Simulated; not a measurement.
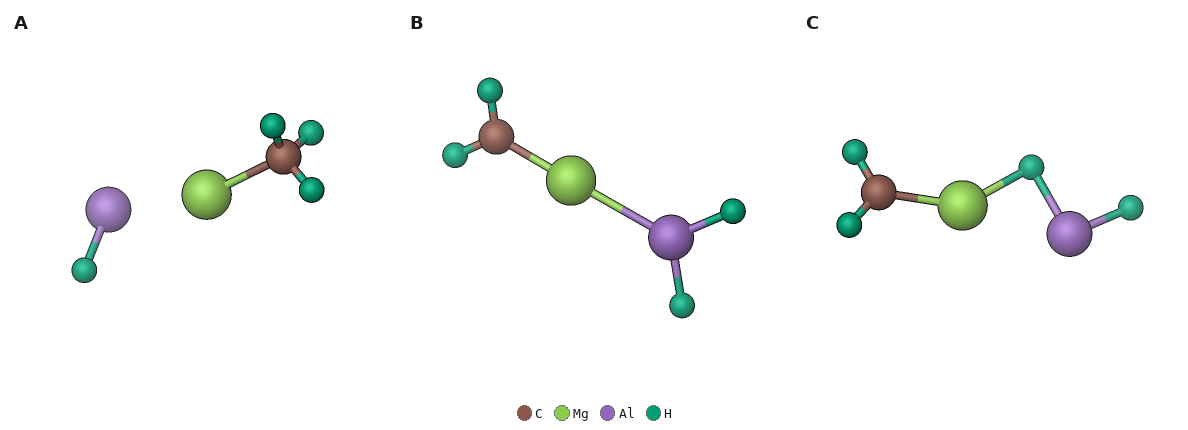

3 stationary structures of one formula. Charge −1, singlet. Geometries: PBE-D4/def2-SVPD. Electronic energies: PBE-D4/def2-SVPD, without zero-point energy. No frequency run is at hand to confirm each as a minimum. Each is one conformer, not always the lowest.

Rank them by energy, lowest first.

Answer. A is lowest; B lies 100.9 kJ/mol above it, C lies 143.4 kJ/mol above it.

Time and hardware: 3 timed runs behind this (inputs of 7 atoms) took 15 to 20 s of wall time each, on 2 threads of Arm Neoverse V1. The hosts were shared, and the program was a development build.
